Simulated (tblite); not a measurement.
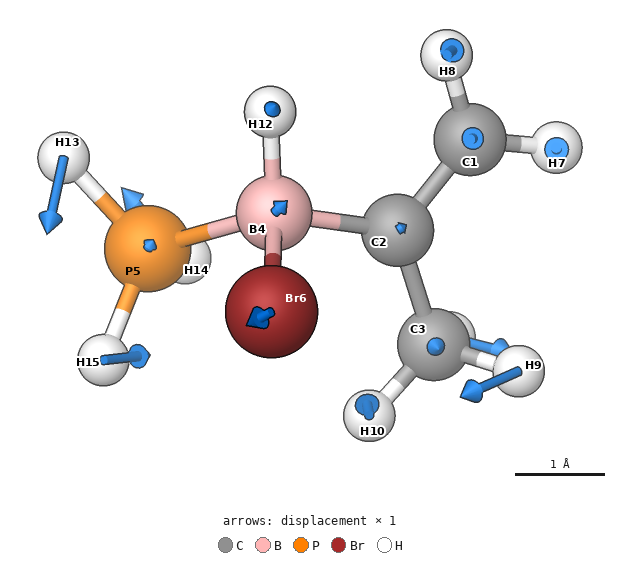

This is a relaxation of C$_{3}$H$_{9}$BBrP. The starting structure is drawn; blue arrows show the displacements, at their true length. The two geometries are superimposed by the best rigid fit.

A ball-and-stick model, seen at a tilt.

Level of theory: GFN2-xTB geometry optimisation, gas phase (tblite). 

Atoms of which element are displaced furthest, and by how much?

Hydrogen: up to 1.12 Å, against 0.42 Å for bromine.

What happened in the run?

The atom that moves furthest after the best rigid fit is an H atom (1.12 Å). By element the largest moves are H 1.12 Å, Br 0.42 Å, C 0.35 Å, B 0.23 Å, P 0.16 Å. Near-neighbour distances that change, for instance: Br–P 3.213 → 2.846 Å, B–P 1.865 → 1.939 Å, H–P 1.417 → 1.379 Å, C–C 1.477 → 1.504 Å. Among the angles between lasting bonds that change: P–B–Br 111.6° → 91.8°, B–P–H 110.9° → 127.7°, H–P–H 111.9° → 98.6°. Among other motions, groups turn about C–C by about 55°, B–P by about 45°. The energy falls by 79.2 kJ/mol in 128 geometry steps. The run took 1.4 s on 1 thread of Arm Neoverse N1, on a shared host.
